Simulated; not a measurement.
# Mg2C: from a guess to a relaxed structure, part 2 of 3

Where does this trial cell of Mg2C go when cell and atoms are let free?

DFT PBE+D3(BJ), scalar-relativistic, plane waves, PAW. Earlier steps stand in the parts before.

## Step 4: Coarse relaxation

File input.yaml:

```yaml
crystal:
  lattice:
    - [2.79525424, 0.0, 0.0]
    - [-1.39762712, 2.42076118, 0.0]
    - [0.0, 0.0, 5.35483051]
  atoms:
    - { symbol: Mg, position: [0.33333333, 0.66666667, 0.80253058] }
    - { symbol: Mg, position: [0.66666667, 0.33333333, 0.19746942] }
    - { symbol: C, position: [0.0, 0.0, 0.0] }
basis:
  ecutwfc: 420
kpoints:
  mp_grid: { grid: [6, 6, 4] }
hamiltonian:
  xc: pbe
  dispersion: d3bj
scf:
  occupations: { method: gaussian, width: 0.1 }
  lower_state_search: "off"
output:
  forces: true
  stress: true
  eigenvalues: true
relax:
  adjacent_minimum: "off"
  f_tol: 0.04
  max_steps: 70
  cell: { stress_tol: 0.4 }
```

Run with:

```console
dft run input.yaml --threads 1 --pin off --max-ram 2048MiB --backend cpu --events-out ev --progress --plain --runs-dir out
```

Standard output:

```text
Warning: RAYON_NUM_THREADS=1 ignored (pool sized by the plan → 1); use --threads N
Engine: dft, x86_64-unknown-linux-gnu
Pseudopotentials: kind: paw
Pseudopotential: Mg, paw, valence charge 10, recommended cutoff 420 eV (normal), Mg.paw
Pseudopotential: C, paw, valence charge 4, recommended cutoff 420 eV (normal), C.paw
Functional definition: PBE
  parameter kappa = 0.804
  parameter beta = 0.06672455060314922
  exchange = pbe_x(kappa = kappa, mu = beta*pi^2/3)
  correlation = pbe_c(beta = beta)
Crystal: 3 atoms, lattice volume = 36.234 Å³
Basis set: ecut = 420 eV, 725 PW (Γ), exchange–correlation on 40×40×72 points (8 copies of the dense FFT grid, shifted against one another)
Bands: 16, of which v1, the nominal top of the filled ones, is band 12 counted from 1 (11 counted from 0)
Symmetry: 12 space group operations
Space group: P-3m1 (ITA 164), of the structure as read, at distance tolerance 3.3e-5 Å
k-points: 24 of 144
Non-local potential: Mg, projectors of the file, l = 0: 3, l = 1: 2, l = 2: 1
Non-local potential: C, projectors of the file, l = 0: 2, l = 1: 2, l = 2: 1
PAW form: soft (Blöchl's): semilocal exchange-correlation on the pseudo side does not see the compensation charge
PAW one-centre angular grid: Mg, 110 points (default); XC on 64 Gauss nodes
PAW one-centre angular grid: C, 110 points (default); XC on 64 Gauss nodes
Initial density: superposition of atomic densities (neutral atoms: chi_scale 0, normalization atom), corrected by the library's trained network
Initial wavefunctions: pseudopotential atomic-orbital guess
Functional: x = pbe(κ = 0.804, μ = 0.2195149727645171), c = pbe(β = 0.06672455060314922)
SCF iter   1: F=—  HF=-4095.063840 eV  |F-HF|=—  |Δ(HF+E_count)|=         —  Δρ=1.06e-2  dr2=1.35e-1  ethr=1.77e-3  ⟨swp⟩=5.2  Hψ=1900  notcnv=0
preconditioner: auto → none  [insulator: Δε(μ)=0.258 eV  Ē_g=9.772 eV  σ=0.100 eV  W_gap=0.67  n_scr=4 (ndim 8)  ℏωp=17.4 eV  f_vac=0.000  D(μ)=0.92/eV (n_scr^D=2)  ε∞_Penn≈4.2]
SCF iter   2: F=—  HF=-4095.028893 eV  |F-HF|=—  |Δ(HF+E_count)|=   3.49e-2  Δρ=3.54e-3  dr2=6.79e-3  ethr=5.64e-4  ⟨swp⟩=2.0  Hψ=638  notcnv=0  defer=3
SCF iter   3: F=—  HF=-4095.027546 eV  |F-HF|=—  |Δ(HF+E_count)|=   1.35e-3  Δρ=8.35e-4  dr2=2.39e-4  ethr=2.83e-5  ⟨swp⟩=2.0  Hψ=416  notcnv=0  defer=3
SCF iter   4: F=—  HF=-4095.027551 eV  |F-HF|=—  |Δ(HF+E_count)|=   5.71e-6  Δρ=4.57e-4  dr2=1.40e-4  ethr=9.95e-7  ⟨swp⟩=2.9  Hψ=609  notcnv=0  defer=3
SCF iter   5: F=—  HF=-4095.027526 eV  |F-HF|=—  |Δ(HF+E_count)|=   2.50e-5  Δρ=1.58e-4  dr2=1.20e-5  ethr=5.83e-7  ⟨swp⟩=1.2  Hψ=387  notcnv=0  defer=3
SCF iter   6: F=—  HF=-4095.027544 eV  |F-HF|=—  |Δ(HF+E_count)|=   1.75e-5  Δρ=1.88e-5  dr2=1.66e-7  ethr=5.00e-8  ⟨swp⟩=1.6  Hψ=397  notcnv=0  defer=3
SCF iter   7: F=-4095.027544 eV  HF=-4095.027544 eV  |F-HF|=3.72e-10  |Δ(HF+E_count)|=   1.89e-8  Δρ=1.59e-6  dr2=9.17e-10  ethr=4.17e-10  ⟨swp⟩=5.3  Hψ=1470  notcnv=0
SCF 1 converged in 7 iterations: F = -4095.027544 eV  dr2 = 9.17e-10
relax step   1: F+E_penalty+E_count = -4095.02754375 eV  Δ(F+E_penalty+E_count) = +0.000e0 eV  max|allowed force component| = 4.442e0 eV/Å  Δτ_max = 0.0000 Å  P = +56.365 GPa  Ω = 36.234 Å³  (7 SCF iters, dr2 threshold 1.00e-7 eV, accepted)
Crystal: 3 atoms, lattice volume = 39.651 Å³
Basis set: ecut = 420 eV, 749 PW (Γ), exchange–correlation on 40×40×72 points (8 copies of the dense FFT grid, shifted against one another)
Initial density: handed on by an earlier stage of this run
Initial wavefunctions: those handed on with the density
iter 1 solved again at ethr=2.95e-3 eV; its pass at ethr=3.10e-3 eV (dr2=7.08e-1 eV) is discarded
SCF iter   1: F=—  HF=-4096.507123 eV  |F-HF|=—  |Δ(HF+E_count)|=         —  Δρ=2.86e-2  dr2=7.09e-1  ethr=2.95e-3  ⟨swp⟩=1.0  Hψ=2366  notcnv=0
preconditioner: auto → none  [insulator: Δε(μ)=0.150 eV  Ē_g=9.191 eV  σ=0.100 eV  W_gap=0.57  n_scr=10 (ndim 8)  ℏωp=16.7 eV  f_vac=0.000  D(μ)=1.90/eV (n_scr^D=22)  ε∞_Penn≈4.3]
SCF iter   2: F=—  HF=-4096.414619 eV  |F-HF|=—  |Δ(HF+E_count)|=   9.25e-2  Δρ=9.99e-3  dr2=4.38e-2  ethr=2.95e-3  ⟨swp⟩=2.0  Hψ=490  notcnv=0
SCF iter   3: F=—  HF=-4096.399792 eV  |F-HF|=—  |Δ(HF+E_count)|=   1.48e-2  Δρ=3.35e-3  dr2=6.60e-3  ethr=1.82e-4  ⟨swp⟩=2.0  Hψ=645  notcnv=0
SCF iter   4: F=—  HF=-4096.398339 eV  |F-HF|=—  |Δ(HF+E_count)|=   1.45e-3  Δρ=7.74e-4  dr2=6.97e-4  ethr=2.75e-5  ⟨swp⟩=1.8  Hψ=471  notcnv=0
SCF iter   5: F=—  HF=-4096.398191 eV  |F-HF|=—  |Δ(HF+E_count)|=   1.48e-4  Δρ=8.11e-5  dr2=1.42e-6  ethr=2.91e-6  ⟨swp⟩=1.9  Hψ=410  notcnv=0
SCF iter   6: F=—  HF=-4096.398154 eV  |F-HF|=—  |Δ(HF+E_count)|=   3.71e-5  Δρ=1.14e-5  dr2=2.78e-8  ethr=1.25e-9  ⟨swp⟩=7.1  Hψ=1993  notcnv=0
SCF iter   7: F=-4096.398154 eV  HF=-4096.398154 eV  |F-HF|=1.11e-10  |Δ(HF+E_count)|=   8.46e-9  Δρ=1.10e-6  dr2=1.99e-10  ethr=1.16e-10  ⟨swp⟩=2.0  Hψ=1185  notcnv=0
SCF 2 converged in 7 iterations: F = -4096.398154 eV  dr2 = 1.99e-10
relax step   2: F+E_penalty+E_count = -4096.39815424 eV  Δ(F+E_penalty+E_count) = -1.371e0 eV  max|allowed force component| = 2.256e0 eV/Å  Δτ_max = 0.0390 Å  P = +31.452 GPa  Ω = 39.651 Å³  energy of the carried Pulay correction = -3.050e-3 eV  (7 SCF iters, dr2 threshold 3.00e-7 eV, accepted)
Crystal: 3 atoms, lattice volume = 43.846 Å³
Basis set: ecut = 420 eV, 857 PW (Γ), exchange–correlation on 40×40×72 points (8 copies of the dense FFT grid, shifted against one another)
SCF iter   1: F=—  HF=-4097.248850 eV  |F-HF|=—  |Δ(HF+E_count)|=         —  Δρ=2.67e-2  dr2=8.29e-1  ethr=3.10e-3  ⟨swp⟩=4.6  Hψ=1771  notcnv=0
preconditioner: auto → Kerker (q_TF=auto, 2.468 Å⁻¹)  [metal: Δε(μ)=0.079 eV  Ē_g=8.646 eV  σ=0.100 eV  W_gap=0.38  n_scr=10 (ndim 8)  ℏωp=15.9 eV  f_vac=0.000  D(μ)=1.80/eV (n_scr^D=22)]
SCF iter   2: F=—  HF=-4097.134544 eV  |F-HF|=—  |Δ(HF+E_count)|=   1.14e-1  Δρ=3.98e-3  dr2=2.35e-2  ethr=3.10e-3  ⟨swp⟩=1.9  Hψ=628  notcnv=0  defer=2
preconditioner: auto → none  [insulator: Δε(μ)=0.110 eV  Ē_g=8.850 eV  σ=0.100 eV  W_gap=0.55  n_scr=10 (ndim 8)  ℏωp=15.9 eV  f_vac=0.000  D(μ)=1.10/eV (n_scr^D=2)  ε∞_Penn≈4.2]
SCF iter   3: F=—  HF=-4097.130149 eV  |F-HF|=—  |Δ(HF+E_count)|=   4.39e-3  Δρ=1.69e-3  dr2=7.90e-4  ethr=9.81e-5  ⟨swp⟩=1.7  Hψ=409  notcnv=0  defer=3
SCF iter   4: F=—  HF=-4097.130063 eV  |F-HF|=—  |Δ(HF+E_count)|=   8.59e-5  Δρ=2.98e-4  dr2=3.39e-5  ethr=3.29e-6  ⟨swp⟩=1.9  Hψ=460  notcnv=0  defer=3
SCF iter   5: F=—  HF=-4097.130050 eV  |F-HF|=—  |Δ(HF+E_count)|=   1.38e-5  Δρ=4.12e-5  dr2=1.22e-6  ethr=1.41e-7  ⟨swp⟩=1.8  Hψ=473  notcnv=0  defer=3
SCF iter   6: F=-4097.130050 eV  HF=-4097.130050 eV  |F-HF|=2.73e-9  |Δ(HF+E_count)|=   1.87e-7  Δρ=4.53e-6  dr2=5.64e-9  ethr=1.25e-9  ⟨swp⟩=5.8  Hψ=1781  notcnv=0
SCF 3 converged in 6 iterations: F = -4097.130050 eV  dr2 = 5.64e-9
relax step   3: F+E_penalty+E_count = -4097.13004978 eV  Δ(F+E_penalty+E_count) = -7.319e-1 eV  max|allowed force component| = 8.677e-1 eV/Å  Δτ_max = 0.0206 Å  P = +13.894 GPa  Ω = 43.846 Å³  energy of the carried Pulay correction = -6.441e-3 eV  (6 SCF iters, dr2 threshold 3.00e-7 eV, accepted)
[... from here on, the SCF cycles and remarks between the steps are left out ...]
relax step   4: F+E_penalty+E_count = -4097.42093447 eV  Δ(F+E_penalty+E_count) = -2.909e-1 eV  max|allowed force component| = 2.411e-2 eV/Å  Δτ_max = 0.0018 Å  P = +3.975 GPa  Ω = 47.596 Å³  energy of the carried Pulay correction = -9.189e-3 eV  (7 SCF iters, dr2 threshold 3.00e-7 eV, accepted)
relax step   5: F+E_penalty+E_count = -4097.56019301 eV  Δ(F+E_penalty+E_count) = -1.393e-1 eV  max|allowed force component| = 3.985e-2 eV/Å  Δτ_max = 0.0289 Å  P = +0.719 GPa  Ω = 48.908 Å³  energy of the carried Pulay correction = -1.009e-2 eV  (6 SCF iters, dr2 threshold 3.00e-7 eV, accepted)
relax step   6: F+E_penalty+E_count = -4097.58389986 eV  Δ(F+E_penalty+E_count) = -2.371e-2 eV  max|allowed force component| = 1.274e-1 eV/Å  Δτ_max = 0.0268 Å  P = +0.074 GPa  Ω = 47.697 Å³  energy of the carried Pulay correction = -9.260e-3 eV  (6 SCF iters, dr2 threshold 3.00e-7 eV, accepted)
relax step   7: F+E_penalty+E_count = -4097.56312247 eV  Δ(F+E_penalty+E_count) = +2.078e-2 eV  max|allowed force component| = 1.856e-1 eV/Å  Δτ_max = 0.0141 Å  P = -1.085 GPa  Ω = 47.163 Å³  energy of the carried Pulay correction = -8.884e-3 eV  (6 SCF iters, dr2 threshold 3.00e-7 eV, rejected (line search))
relax step   8: F+E_penalty+E_count = -4097.58871262 eV  Δ(F+E_penalty+E_count) = -4.813e-3 eV  max|allowed force component| = 1.038e-2 eV/Å  Δτ_max = 0.0041 Å  P = -0.104 GPa  Ω = 47.411 Å³  energy of the carried Pulay correction = -9.059e-3 eV  (6 SCF iters, accepted)
relax step   9: F+E_penalty+E_count = -4097.70062289 eV  Δ(F+E_penalty+E_count) = -1.119e-1 eV  max|allowed force component| = 2.528e-3 eV/Å  Δτ_max = 0.0000 Å  P = +2.109 GPa  Ω = 47.411 Å³  stress off target by 3.05e0 GPa  SCF on the basis re-selected at this cell (its energy is not comparable with the rows above)  (6 SCF iters)
relax step  10: F+E_penalty+E_count = -4097.71168802 eV  Δ(F+E_penalty+E_count) = -1.107e-2 eV  max|allowed force component| = 1.022e-1 eV/Å  Δτ_max = 0.0202 Å  P = +0.827 GPa  Ω = 48.438 Å³  energy of the carried Pulay correction = -7.363e-4 eV  (6 SCF iters, dr2 threshold 3.00e-7 eV, accepted)
relax step  11: F+E_penalty+E_count = -4097.71398242 eV  Δ(F+E_penalty+E_count) = -2.294e-3 eV  max|allowed force component| = 4.385e-2 eV/Å  Δτ_max = 0.0097 Å  P = +0.093 GPa  Ω = 48.453 Å³  energy of the carried Pulay correction = -7.869e-4 eV  (6 SCF iters, dr2 threshold 3.00e-7 eV, accepted)
relax step  12: F+E_penalty+E_count = -4097.71410292 eV  Δ(F+E_penalty+E_count) = -1.205e-4 eV  max|allowed force component| = 1.283e-2 eV/Å  Δτ_max = 0.0018 Å  P = -0.079 GPa  Ω = 48.620 Å³  energy of the carried Pulay correction = -8.985e-4 eV  (6 SCF iters, dr2 threshold 1.20e-7 eV, accepted)
iter 1 solved again at ethr=1.17e-7 eV; its pass at ethr=3.10e-3 eV (dr2=2.81e-5 eV) is discarded
SCF iter   1: F=—  HF=-4097.715057 eV  |F-HF|=—  |Δ(HF+E_count)|=         —  Δρ=9.56e-5  dr2=5.72e-7  ethr=1.17e-7  ⟨swp⟩=3.2  Hψ=2884  notcnv=0
preconditioner: auto → none  [metal: Δε(μ)=0.026 eV  Ē_g=8.430 eV  σ=0.100 eV  W_gap=0.14  n_scr=8 (ndim 8)  ℏωp=15.1 eV  f_vac=0.000  D(μ)=1.77/eV (n_scr^D=20)]
SCF iter   2: F=—  HF=-4097.715054 eV  |F-HF|=—  |Δ(HF+E_count)|=   2.75e-6  Δρ=4.72e-5  dr2=9.55e-8  ethr=2.38e-9  ⟨swp⟩=2.0  Hψ=508  notcnv=0
SCF iter   3: F=—  HF=-4097.715057 eV  |F-HF|=—  |Δ(HF+E_count)|=   2.77e-6  Δρ=7.94e-6  dr2=3.63e-9  ethr=3.98e-10  ⟨swp⟩=2.0  Hψ=478  notcnv=0
iter 4 did not close the SCF: its close was put off for the readings that it lacked (scf_convergence_deferred on its scf_iter line)
SCF iter   4: F=-4097.715057 eV  HF=-4097.715057 eV  |F-HF|=1.59e-10  |Δ(HF+E_count)|=   7.26e-8  Δρ=7.27e-7  dr2=1.09e-10  ethr=1.51e-11  ⟨swp⟩=2.1  Hψ=623  notcnv=0
iter 5 did not close the SCF: its close was put off for the readings that it lacked (scf_convergence_deferred on its scf_iter line)
SCF iter   5: F=-4097.715057 eV  HF=-4097.715057 eV  |F-HF|=8.19e-12  |Δ(HF+E_count)|=  2.06e-10  Δρ=1.60e-7  dr2=3.18e-12  ethr=1.00e-12  ⟨swp⟩=2.7  Hψ=624  notcnv=0
SCF iter   6: F=-4097.715057 eV  HF=-4097.715057 eV  |F-HF|=9.09e-13  |Δ(HF+E_count)|=  7.28e-12  Δρ=2.17e-8  dr2=8.54e-14  ethr=1.00e-12  ⟨swp⟩=2.0  Hψ=1144  notcnv=0
SCF 13 converged in 6 iterations: F = -4097.715057 eV  dr2 = 8.54e-14
relax step  13: F+E_penalty+E_count = -4097.71505687 eV  Δ(F+E_penalty+E_count) = -9.540e-4 eV  max|allowed force component| = 1.264e-2 eV/Å  Δτ_max = 0.0000 Å  P = -0.076 GPa  Ω = 48.620 Å³  stress off target by 2.07e-1 GPa  SCF on the basis re-selected at this cell (its energy is not comparable with the rows above)  (6 SCF iters)
basis re-selected at this cell: Δ(F+E_penalty+E_count) = -9.540e-4 eV, ΔP = +0.004 GPa vs the last step (what re-selecting the basis moved, of the pressure what is left beyond the Pulay correction that the steps carried, after the strain that the cell walked since its last selection, with what the two solves' SCF thresholds leave and, on support functions, any second-order correction that the steps lacked; it is no measure of the basis error at this ecutwfc). This SCF's stress stands 2.07e-1 GPa from its target on what of the cell is left free (relax.cell.stress_tol is 4.00e-1 GPa) and its largest allowed force component is 1.26e-2 eV/Å (relax.f_tol is 4.00e-2 eV/Å): within both
SCF converged after 6 iterations
Free energy (F): -4097.715057 eV
Harris-Foulkes:  -4097.715057 eV  (|F-HF|=9.09e-13)
Internal energy: -4097.706184 eV  (E = F + TS)
E sigma→0 (E₀):  -4097.710620 eV
Entropy (-TS):   -0.008873 eV (-2.958 meV/atom)
Fermi energy:    6.178880 eV
--- Per-component energies (eV) ---
  E_band       = -683.341684
  E_kinetic    = 237.812170
  E_local      = -3406.618395  (includes V_loc(G=0)·N_el)
  E_nonlocal   = 217.724871
  E_hartree    = 1230.638563
  E_xc         = -105.851344
  E_vxc        = -134.135824  (∫ρ·V_xc dr)
  E_paw        = -682.173675  (= ΣΔE_a)
  E_vpaw       = -59.401618  (= ΣTr[D̂ρ^β])
  E_aug_tail   = 0.000000  (compensation charges beyond the density's cutoff)
  E_ewald      = -1588.481556
  E_disp       = -0.756818  (pairwise vdW)
  E_smearing   = -0.008873  (= −TS)
  E_closure    = -0.000000  (closes the sum)
  Σ components = -4097.715057   (vs F -4097.715057, Δ=0.00e0)
--- Forces (eV/Å), atoms counted from 1 ---
  atom   1  Mg     0.00000000    -0.00000000     0.01264165
  atom   2  Mg     0.00000000     0.00000000    -0.01264165
  atom   3  C     -0.00000000     0.00000000     0.00000000
  max |Σ_I F_I| component: 1.85e-17 eV/Å
--- Stress (GPa, compression-positive) ---
       -0.009628       0.000000       0.000000
        0.000000      -0.009628       0.000000
        0.000000       0.000000      -0.207249
  P = ⅓ Tr σ = -0.0755 GPa (-0.755 kbar)
--- Band table (eV; the first three rows and the last of 24) ---
  k-point 0: bands = ["-68.7462", "-68.7359", "-35.5781", "-35.5204", "-35.4726", "-35.4726", "-35.4521", "-35.4521", "-4.5325", "3.7482", "3.9220", "6.4470", "6.4470", "11.9972", "14.0553", "14.6143"]
  k-point 1: bands = ["-68.7459", "-68.7361", "-35.5747", "-35.5239", "-35.4720", "-35.4720", "-35.4527", "-35.4527", "-4.4199", "1.8663", "6.4153", "6.4695", "6.4695", "11.6122", "14.0089", "14.8723"]
  k-point 2: bands = ["-68.7456", "-68.7364", "-35.5707", "-35.5281", "-35.4713", "-35.4713", "-35.4534", "-35.4534", "-4.2956", "1.0955", "6.4922", "6.4922", "8.3084", "10.5635", "14.3068", "15.2698"]
  k-point 23: bands = ["-68.7403", "-68.7403", "-35.5547", "-35.5547", "-35.4868", "-35.4630", "-35.4630", "-35.4552", "-2.5245", "3.1305", "3.1305", "4.5484", "7.2818", "7.2818", "12.3113", "14.4605"]
--- Relaxed structure (11 steps of the walk, 10 accepted, 2 SCFs on fresh bases) ---
  F+E_penalty+E_count = -4097.71505687 eV   max|allowed force component| = 1.264e-2 eV/Å   (the final SCF, on the basis selected at the relaxed cell)
  cell:  # Å, volume = 48.6196 Å³
    - [3.4563652547031545, 0.0, 0.0]
    - [-1.7281826273515772, 2.993300115330803, 6.950668284555815e-33]
    - [0.0, 1.5375184833642141e-32, 4.699385577738509]
  atoms:
    - { symbol: Mg, position: [0.3333333333333333, 0.6666666666666666, 0.7938347296219551] }
    - { symbol: Mg, position: [0.6666666666666665, 0.3333333333333333, 0.20616527037804466] }
    - { symbol: C, position: [9.928643902614357e-35, 8.397879429068498e-35, -1.6472184286297693e-83] }
```

Wall time 7.6 s (1 thread of Intel Xeon 6975P-C (Granite Rapids), shared host); peak memory 0.33 GiB.

Relaxation path:

```csv
step,E - E(step 1) (eV/cell),largest force component (eV/Å),pressure (GPa),volume (Å³)
1,0.0000,4.4416,56.36,36.23
2,-1.3706,2.2564,31.45,39.65
3,-2.1025,0.8677,13.89,43.85
4,-2.3934,0.0241,3.97,47.60
5,-2.5326,0.0399,0.72,48.91
6,-2.5564,0.1274,0.07,47.70
7,-2.5356,0.1856,-1.08,47.16
8,-2.5612,0.0104,-0.10,47.41
9,-2.6731,0.0025,2.11,47.41
10,-2.6841,0.1022,0.83,48.44
11,-2.6864,0.0439,0.09,48.45
12,-2.6866,0.0128,-0.08,48.62
13,-2.6875,0.0126,-0.08,48.62
```

Step 1 is the start. Steps 9, 13 each repeat the geometry before them on a plane-wave basis chosen anew, so the energy can jump there without any move. Step 7 was tried and not accepted.

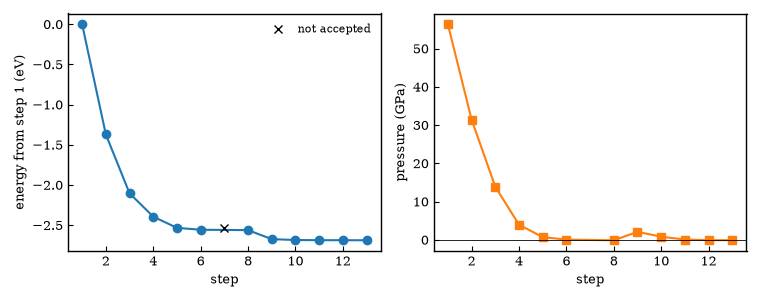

Energy and pressure along the relaxation.

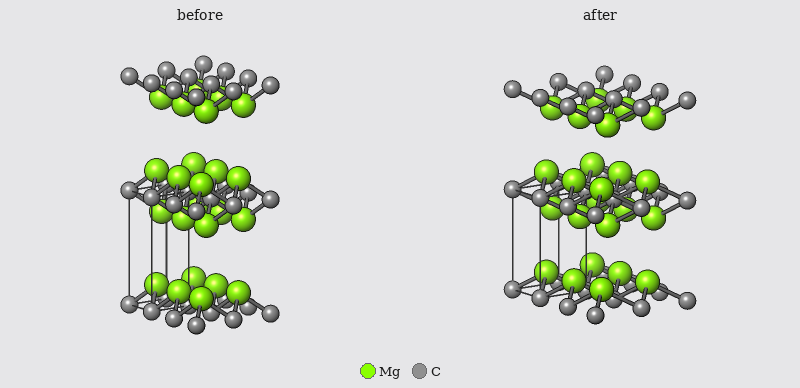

The structure before (left) and after (right) the relaxation, drawn at the same scale.

|  | before | after | change |
| --- | --- | --- | --- |
| a (Å) | 2.795 | 3.456 | +23.7 % |
| b (Å) | 2.795 | 3.456 | +23.7 % |
| c (Å) | 5.355 | 4.699 | -12.2 % |
| volume (Å³/atom) | 12.08 | 16.21 | +34.2 % |
| shortest distance (Å) | 1.929 | 2.218 | +15.0 % |
| space group (0.01 Å) | P-3m1 | P-3m1 | same |

Forces and stress were held to the start's 12 operations: a distortion of lower symmetry was not tested.

## Step 5: Spin check on a coarse mesh

File input.yaml:

```yaml
crystal:
  lattice:
    - [3.4563652547, 0.0, 0.0]
    - [-1.7281826274, 2.9933001153, 0.0]
    - [0.0, 0.0, 4.6993855777]
  atoms:
    - { symbol: Mg, position: [0.3333333333, 0.6666666667, 0.7938347296] }
    - { symbol: Mg, position: [0.6666666667, 0.3333333333, 0.2061652704] }
    - { symbol: C, position: [0.0, 0.0, 0.0], spin: 1.0 }
basis:
  ecutwfc: 420
kpoints:
  mp_grid: { grid: [6, 6, 4] }
hamiltonian:
  xc: pbe
  dispersion: d3bj
scf:
  occupations: { method: gaussian, width: 0.1 }
  lower_state_search: "off"
output:
  forces: true
  stress: true
  eigenvalues: true
  populations: true
magnetization:
  spin_polarized: true
```

Run with:

```console
dft run input.yaml --threads 1 --pin off --max-ram 2048MiB --backend cpu --events-out ev --progress --plain --runs-dir out
```

Standard output, shortened:

```text
[...]
SCF converged after 17 iterations
Magnetization: 0.1176 μB (12.0588 up, 11.9412 down)
Absolute magnetization: 0.1396 μB (∫|ρ↑−ρ↓|, with the PAW one-centre terms)
Spin contamination: 0.0003 ħ² per cell (⟨S²⟩ above its minimum at these occupations)
Per-site moments (μB) at R_I (Å): [(0.0017543589270510298, 0.9150458876471778), (0.0017543589270508952, 0.9150458876471778), (0.0903008745997544, 0.9150458876471778)]
[...]
--- Band table (eV; the first three rows and the last of 48) ---
  k-point 0 ↑: bands = ["-68.7465", "-68.7362", "-35.5780", "-35.5202", "-35.4732", "-35.4732", "-35.4527", "-35.4527", "-4.5847", "3.7296", "3.9184", "6.3621", "6.3621", "11.9892", "14.0499", "14.6072", "14.6072"]
[...]
--- Löwdin populations: 3 sites ---
  site symbol       q [e]    m [muB]
     0     Mg      8.7685    -0.0058
     1     Mg      8.7685    -0.0058
     2      C      6.0455     0.1331
  spilling = 0.017394 (of n_electrons = 24.000000)
```

It took 2.2 s on 1 thread of Intel Xeon 6975P-C (Granite Rapids), shared host; peak memory 0.33 GiB.

By site:

```tsv
atom	moment in the atom's sphere (μB)	Löwdin electrons
Mg1	0.00	8.77
Mg2	0.00	8.77
C3	0.09	6.05
```

The Löwdin counts miss 0.42 of the 24 electrons, which the atomic orbitals do not span, so they are no charges.

The same cell is solved with trial moments on C. The largest site moment that stays is 0.09 μB and the cell's total 0.12 μB. The workflow keeps spin only above 0.25 μB on a site, so the next run goes without spin.

[end of part 2 of 3]
